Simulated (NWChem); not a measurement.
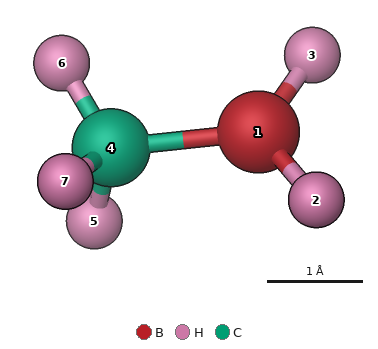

*The input geometry (ball-and-stick view, seen at a tilt; atoms are numbered from 1 in the order of the input).*

Bond lengths as drawn: B–C 1.56 Å, B–H 1.17 Å and C–H 1.09 Å.

**Run report: CH₅B, property calculation**

System: CH₅B.
Method: LRC-wPBEh/6-31G**, RKS (NWChem 7.3.0).

The geometry comes from this level: GFN2-xTB.

Input:
```
start mymol
memory stack 880 mb heap 220 mb global 1100 mb
charge 0

geometry noautoz
  B        0.444840       0.781100       0.006260
  H        1.614940       0.782320       0.008990
  H       -0.129680       1.798100      -0.061390
  C       -0.337160      -0.573970       0.039720
  H       -0.405600      -0.929380      -0.991140
  H       -1.358290      -0.496260       0.405500
  H        0.170950      -1.361910       0.592050
end

basis
  B library 6-31G**
  H library 6-31G**
  C library 6-31G**
end

basis "cd basis" spherical
  B library "dgauss a2 dft coulomb fitting"
  H library "dgauss a2 dft coulomb fitting"
  C library "dgauss a2 dft coulomb fitting"
end

dft
  xc xwpbe 0.80 cpbe96 1.0 hfexch 1.00
  cam 0.2 cam_alpha 0.20 cam_beta 0.80
  grid fine
  convergence energy 1e-05 density 0.001
  direct
  noprint "final vectors analysis"
end

property
  efield
  octupole
end

task dft property
```

Launched with:
```bash
nwchem mymol.nw > mymol.out
```

Output:
```
Northwest Computational Chemistry Package (NWChem) 7.3.0
             --------------------------------------------------------

           Job information
           ---------------

    nwchem branch   = 7.3.0
    use scalapack   = T
    input           = mymol.nw
    prefix          = mymol.
    data base       = ./mymol.db
    status          = startup
    nproc           =        1

           Memory information
           ------------------

    heap     =     28835836 doubles =      220.0 Mbytes
    stack    =    115343361 doubles =      880.0 Mbytes
    global   =    144179200 doubles =     1100.0 Mbytes (distinct from heap & stack)
    total    =    288358397 doubles =     2200.0 Mbytes
    verify   = yes
    hardfail = no

           Directory information
           ---------------------

  0 permanent = .
  0 scratch   = .

                                NWChem Input Module
                                -------------------

 Scaling coordinates for geometry "geometry" by  1.889725989
 (inverse scale =  0.529177249)

 C1  symmetry detected

                             Geometry "geometry" -> ""
                             -------------------------

 Output coordinates in angstroms (scale by  1.889725989 to convert to a.u.)

  No.       Tag          Charge          X              Y              Z
 ---- ---------------- ---------- -------------- -------------- --------------
    1 B                    5.0000    -0.00137461     0.88212181     0.01224228
    2 H                    1.0000     1.01171681     1.46730197    -0.00654390
    3 H                    1.0000    -1.00827140     1.47769546    -0.00749688
    4 C                    6.0000    -0.00223985    -0.68275972     0.01042471
    5 H                    1.0000     0.08030740    -1.00151286    -1.03133103
    6 H                    1.0000    -0.91300275    -1.13351319     0.39755851
    7 H                    1.0000     0.84956206    -1.12402211     0.52405362

      Atomic Mass
      -----------

      B                 11.009310
      H                  1.007825
      C                 12.000000

 Effective nuclear repulsion energy (a.u.)      31.9310149073

            Nuclear Dipole moment (a.u.)
            ----------------------------
        X                 Y               Z
 ---------------- ---------------- ----------------
    -0.0000000000     0.0000000000     0.0000000000

            XYZ format geometry
            -------------------
     7
 geometry
 B                    -0.00137461     0.88212181     0.01224228
 H                     1.01171681     1.46730197    -0.00654390
 H                    -1.00827140     1.47769546    -0.00749688
 C                    -0.00223985    -0.68275972     0.01042471
 H                     0.08030740    -1.00151286    -1.03133103
 H                    -0.91300275    -1.13351319     0.39755851
 H                     0.84956206    -1.12402211     0.52405362

 ==============================================================================
                                internuclear distances
 ------------------------------------------------------------------------------
       center one      |      center two      | atomic units |  angstroms
 ------------------------------------------------------------------------------
    2 H                |   1 B                |     2.21118  |     1.17010
    3 H                |   1 B                |     2.21101  |     1.17002
    4 C                |   1 B                |     2.95720  |     1.56488
    5 H                |   4 C                |     2.06463  |     1.09255
    6 H                |   4 C                |     2.05498  |     1.08745
    7 H                |   4 C                |     2.05633  |     1.08816
 ------------------------------------------------------------------------------
                         number of included internuclear distances:          6
 ==============================================================================

 ==============================================================================
                                 internuclear angles
 ------------------------------------------------------------------------------
        center 1       |       center 2       |       center 3       |  degrees
 ------------------------------------------------------------------------------
    2 H                |   1 B                |   3 H                |   119.36
    2 H                |   1 B                |   4 C                |   120.04
    3 H                |   1 B                |   4 C                |   120.57
    1 B                |   4 C                |   5 H                |   107.03
    1 B                |   4 C                |   6 H                |   114.49
    1 B                |   4 C                |   7 H                |   113.86
    5 H                |   4 C                |   6 H                |   106.37
    5 H                |   4 C                |   7 H                |   105.82
    6 H                |   4 C                |   7 H                |   108.63
 ------------------------------------------------------------------------------
                            number of included internuclear angles:          9
 ==============================================================================

                      Basis "ao basis" -> "" (cartesian)
                      -----
  [basis functions not shown]

 Summary of "ao basis" -> "" (cartesian)
 ------------------------------------------------------------------------------
       Tag                 Description            Shells   Functions and Types
 ---------------- ------------------------------  ------  ---------------------
 B                          6-31G**                  6       15   3s2p1d
 H                          6-31G**                  3        5   2s1p
 C                          6-31G**                  6       15   3s2p1d

                      Basis "cd basis" -> "" (spherical)
                      -----
  [basis functions not shown]

 Summary of "cd basis" -> "" (spherical)
 ------------------------------------------------------------------------------
       Tag                 Description            Shells   Functions and Types
 ---------------- ------------------------------  ------  ---------------------
 B                dgauss a2 dft coulomb fitting     16       40   8s4p4d
 H                dgauss a2 dft coulomb fitting      6       12   4s1p1d
 C                dgauss a2 dft coulomb fitting     16       40   8s4p4d

  pbe96 is a nonlocal functional; adding pw91lda local functional.
                              NWChem Property Module
                              ----------------------

  itol2e modified to match energy
  convergence criterion.

                                 NWChem DFT Module
                                 -----------------

 Summary of "ao basis" -> "ao basis" (cartesian)
 ------------------------------------------------------------------------------
       Tag                 Description            Shells   Functions and Types
 ---------------- ------------------------------  ------  ---------------------
 B                          6-31G**                  6       15   3s2p1d
 H                          6-31G**                  3        5   2s1p
 C                          6-31G**                  6       15   3s2p1d

  int_init: cando_txs set to always be  F
  Caching 1-el integrals
  itol2e modified to match energy
  convergence criterion.

            General Information
            -------------------
          SCF calculation type: DFT
          Wavefunction type:  closed shell.
          No. of atoms     :     7
          No. of electrons :    16
           Alpha electrons :     8
            Beta electrons :     8
          Charge           :     0
          Spin multiplicity:     1
          Use of symmetry is: off; symmetry adaption is: off
          Maximum number of iterations:  50
          This is a Direct SCF calculation.
          AO basis - number of functions:    55
                     number of shells:    27
          A Charge density fitting basis will be used.
          CD basis - number of functions:   140
                     number of shells:    62
          Convergence on energy requested:  1.00D-07
          Convergence on density requested:  1.00D-03
          Convergence on gradient requested:  5.00D-04

              XC Information
              --------------
                     Hartree-Fock (Exact) Exchange  1.000
                     LC-wPBE(h)Exchange Functional  0.800
            Perdew 1991 LDA Correlation Functional  1.000 local
           PerdewBurkeErnz. Correlation Functional  1.000 non-local

           Range-Separation Parameters
           ---------------------------
           Alpha           :  0.20
           Beta            :  0.80
           Gamma           :  0.20
           Short-Range HF  :     F

             Grid Information
             ----------------
          Grid used for XC integration:  fine
          Radial quadrature: Mura-Knowles
          Angular quadrature: Lebedev.
          Tag              B.-S. Rad. Rad. Pts. Rad. Cut. Ang. Pts.
          ---              ---------- --------- --------- ---------
          B                   0.85       70           8.0       590
          H                   0.35       60           9.0       590
          C                   0.70       70           8.0       590
          Grid pruning is: on
          Number of quadrature shells:   440
          Spatial weights used:  Erf1

          Convergence Information
          -----------------------
          Convergence aids based upon iterative change in
          total energy or number of iterations.
          Levelshifting, if invoked, occurs when the
          HOMO/LUMO gap drops below (HL_TOL):  1.00D-02
          DIIS, if invoked, will attempt to extrapolate
          using up to (NFOCK): 10 stored Fock matrices.

                    Damping( 0%)  Levelshifting(0.5)       DIIS
                  --------------- ------------------- ---------------
          dE  on:    start            ASAP                start
          dE off:    2 iters         50 iters            50 iters

      Screening Tolerance Information
      -------------------------------
          Density screening/tol_rho:  1.00D-11
          AO Gaussian exp screening on grid/accAOfunc:  16
          CD Gaussian exp screening on grid/accCDfunc:  20
          XC Gaussian exp screening on grid/accXCfunc:  20
          Schwarz screening/accCoul:  1.00D-08

      Superposition of Atomic Density Guess
      -------------------------------------

 Sum of atomic energies:         -64.67750534

      Non-variational initial energy
      ------------------------------

 Total energy =     -65.729318
 1-e energy   =    -147.962364
 2-e energy   =      50.302032
 HOMO         =      -0.375014
 LUMO         =      -0.012368

   Time after variat. SCF:      0.1

      3 Center 2 Electron Integral Information
      ----------------------------------------
          Maximum number of 3-center 2e- integrals is:          423500.
            This is reduced with Schwarz screening to:          252000.
            Incore requires a per proc buffer size of:          252001.
          Minimum dble words available (all nodes) is:       144177660
                   This is reduced (for later use) to:       143779798
                      proc 0 Suggested buffer size is:          252001
                         Max Suggested buffer size is:          252001
                              no. integral batches is:            1000

          Incore memory use for 3-center 2e- integrals is turned off.
   Time prior to 1st pass:      0.1

 Grid_pts file          = ./mymol.gridpts.0
 Record size in doubles =  12289        No. of grid_pts per rec  =   3070
 Max. records in memory =     94        Max. recs in file   = *********

           Memory utilization after 1st SCF pass:
           Heap Space remaining (MW):        0.00                  62
          Stack Space remaining (MW):      115.34           115342812

   convergence    iter        energy       DeltaE   RMS-Dens  Diis-err    time
 ---------------- ----- ----------------- --------- --------- ---------  ------
 d= 0,ls=0.0,diis     1    -65.8455085098 -9.78D+01  5.71D-03  1.81D-01     0.7
 d= 0,ls=0.0,diis     2    -65.8647823251 -1.93D-02  1.77D-03  1.42D-02     1.3
 d= 0,ls=0.0,diis     3    -65.8662924238 -1.51D-03  6.97D-04  3.72D-03     2.0
 d= 0,ls=0.0,diis     4    -65.8667639086 -4.71D-04  1.56D-04  5.59D-05     2.6
 d= 0,ls=0.0,diis     5    -65.8667738398 -9.93D-06  4.54D-05  4.03D-06     3.2
 d= 0,ls=0.0,diis     6    -65.8667746543 -8.14D-07  1.19D-05  9.44D-08     3.9
 d= 0,ls=0.0,diis     7    -65.8667746805 -2.62D-08  2.93D-06  2.83D-09     4.5

         Total DFT energy =      -65.866774680454
      One electron energy =     -150.041335240343
           Coulomb energy =       63.513023072619
    Exchange-Corr. energy =      -11.269477419993
 Nuclear repulsion energy =       31.931014907264

 Numeric. integr. density =       15.999999784185

     Total iterative time =      4.4s

 center of mass
 --------------
 x =  -0.00145127 y =   0.08097828 z =   0.00910538

 moments of inertia (a.u.)
 ------------------
          84.167218416939           0.000000000000          -0.000000000000
           0.000000000000          18.357595565876          -0.000000000000
          -0.000000000000          -0.000000000000          91.737056166057

     Multipole analysis of the density
     ---------------------------------

     L   x y z        total         alpha         beta         nuclear
     -   - - -        -----         -----         ----         -------
     0   0 0 0     -0.000000     -8.000000     -8.000000     16.000000

     1   1 0 0      0.008866      0.004433      0.004433     -0.000000
     1   0 1 0     -0.245001     -0.122500     -0.122500      0.000000
     1   0 0 1     -0.045891     -0.022945     -0.022945      0.000000

     2   2 0 0    -11.311201    -12.087089    -12.087089     12.862976
     2   1 1 0     -0.024848     -0.007485     -0.007485     -0.009878
     2   1 0 1     -0.002304     -0.001393     -0.001393      0.000481
     2   0 2 0    -11.738126    -31.894130    -31.894130     52.050135
     2   0 1 1      0.120658      0.089226      0.089226     -0.057794
     2   0 0 2     -9.901055     -7.624949     -7.624949      5.348844

          ---------------
          Octupole Moment
          ---------------
  int_init: cando_txs set to always be  F

 Center of charge (in au) is the expansion point
         X =      -0.0000000 Y =       0.0000000 Z =       0.0000000

   Third moments in atomic units

   Component  Electronic+nuclear     Point charges             Total
  --------------------------------------------------------------------------
      XXX          -0.1343398554          0.0000000000         -0.1343398554
      YYY          -9.5675485449          0.0000000000         -9.5675485449
      ZZZ          -1.0682787676          0.0000000000         -1.0682787676
      XXY          -4.1477488971          0.0000000000         -4.1477488971
      XXZ           0.6922688116          0.0000000000          0.6922688116
      YYX           0.0079146916          0.0000000000          0.0079146916
      YYZ           0.1458259193          0.0000000000          0.1458259193
      ZZX           0.1977339491          0.0000000000          0.1977339491
      ZZY          -1.5212773250          0.0000000000         -1.5212773250
      XYZ          -0.0068533636          0.0000000000         -0.0068533636

   Third moments in 10**(-34) esu*cm**3

   Component  Electronic+nuclear     Point charges             Total
  --------------------------------------------------------------------------
      XXX          -0.0956080630          0.0000000000         -0.0956080630
      YYY          -6.8091094888          0.0000000000         -6.8091094888
      ZZZ          -0.7602811795          0.0000000000         -0.7602811795
      XXY          -2.9519031171          0.0000000000         -2.9519031171
      XXZ           0.4926794060          0.0000000000          0.4926794060
      YYX           0.0056327910          0.0000000000          0.0056327910
      YYZ           0.1037825569          0.0000000000          0.1037825569
      ZZX           0.1407248787          0.0000000000          0.1407248787
      ZZY          -1.0826748168          0.0000000000         -1.0826748168
      XYZ          -0.0048774566          0.0000000000         -0.0048774566

   Octupole moments in atomic units

   Component  Electronic+nuclear     Point charges             Total
  --------------------------------------------------------------------------
      XXX          -0.4428128163          0.0000000000         -0.4428128163
      YYY          -1.0640092118          0.0000000000         -1.0640092118
      ZZZ          -2.3254208639          0.0000000000         -2.3254208639
      XXY          -2.7510848593          0.0000000000         -2.7510848593
      XXZ           1.8457640472          0.0000000000          1.8457640472
      YYX          -0.0158676636          0.0000000000         -0.0158676636
      YYZ           0.4796568167          0.0000000000          0.4796568167
      ZZX           0.4586804800          0.0000000000          0.4586804800
      ZZY           3.8150940711          0.0000000000          3.8150940711
      XYZ          -0.0171334089          0.0000000000         -0.0171334089

   Octupole moments in 10**(-34) esu*cm**3

   Component  Electronic+nuclear     Point charges             Total
  --------------------------------------------------------------------------
      XXX          -0.3151445676          0.0000000000         -0.3151445676
      YYY          -0.7572425879          0.0000000000         -0.7572425879
      ZZZ          -1.6549741238          0.0000000000         -1.6549741238
      XXY          -1.9579140813          0.0000000000         -1.9579140813
      XXZ           1.3136081233          0.0000000000          1.3136081233
      YYX          -0.0112928258          0.0000000000         -0.0112928258
      YYZ           0.3413660005          0.0000000000          0.3413660005
      ZZX           0.3264373934          0.0000000000          0.3264373934
      ZZY           2.7151566693          0.0000000000          2.7151566693
      XYZ          -0.0121936415          0.0000000000         -0.0121936415

 1 a.u. = 0.711688 10**(-34) esu*cm**3
  int_init: cando_txs set to always be  F
 scftyp:RHF
 theory:dft

          --------------
          Electric field
          --------------

 1 a.u. = 0.171524 10**(-8) dyn/esu

   Atom       X         Y         Z                        Electric field (a.u.)
                                              X              Y              Z           Field
  ------------------------------------------------------------------------------------------------
    1 B   -0.00260   1.66697   0.02313       0.000012      -0.007091      -0.000177       0.007093
    2 H    1.91187   2.77280  -0.01237       0.015210       0.010052      -0.000213       0.018233
    3 H   -1.90536   2.79244  -0.01417      -0.015026       0.010143      -0.000291       0.018131
    4 C   -0.00423  -1.29023   0.01970      -0.000799       0.012156       0.004581       0.013015
    5 H    0.15176  -1.89258  -1.94893       0.001111      -0.003470      -0.012233       0.012764
    6 H   -1.72533  -2.14203   0.75128      -0.010053      -0.003138       0.003329       0.011045
    7 H    1.60544  -2.12409   0.99032       0.009619      -0.003132       0.004547       0.011091

 Task  times  cpu:        4.5s     wall:        4.5s
 Total times  cpu:        4.5s     wall:        4.5s
```

Summary:

- outcome: converged
- total energy: −65.866775 hartree
- basis functions: 55
- dipole moment: 0.63 D
- hardware: 1 thread of Intel Xeon (Granite Rapids), 16 GiB of memory available, shared host
- wall time: 5.1 s
- peak memory: 0.11 GiB

Notes:

Settings chosen away from the usual ones: density_conv set to 0.001.
